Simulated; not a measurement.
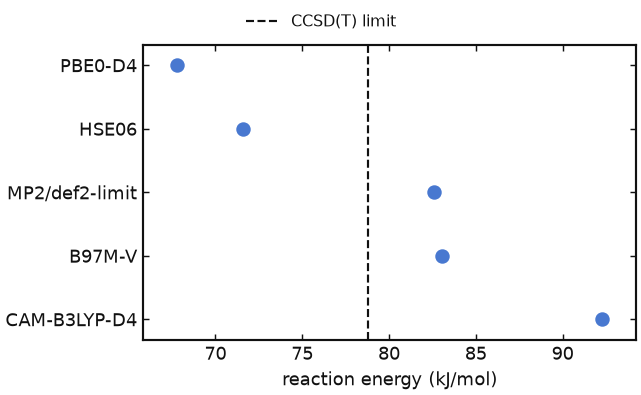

Electronic reaction energy of Si₂H₄SO (O[SiH]1[SiH2]S1) + SiH₄ ([SiH4]) → Si₃H₆S ([SiH3][SiH]1[SiH2]S1) + H₂O (O) (SMILES in brackets) at several levels (functionals in def2-TZVPP unless a basis is named), isolated molecules at PBE0-D4 triple-zeta geometries, minima by their frequencies, no zero-point or thermal terms. The line is frozen-core CCSD(T) at the basis limit (MP2 extrapolated from triple and quadruple zeta, plus CCSD(T) less MP2 in a smaller set). No dispersion term is added to HSE06.

**What do zero-point energy and temperature add?**

Zero-point change 2.5 kJ/mol; at 298.15 K and 1 bar the CCSD(T) limit plus thermal terms gives an enthalpy of reaction of 84.5 and a free energy of 78.7 kJ/mol (harmonic PBE0-D4 modes, ideal gas).

**What range do the values span, the line included?**

From 67.8 kJ/mol (PBE0-D4) to 92.3 kJ/mol (CAM-B3LYP-D4).
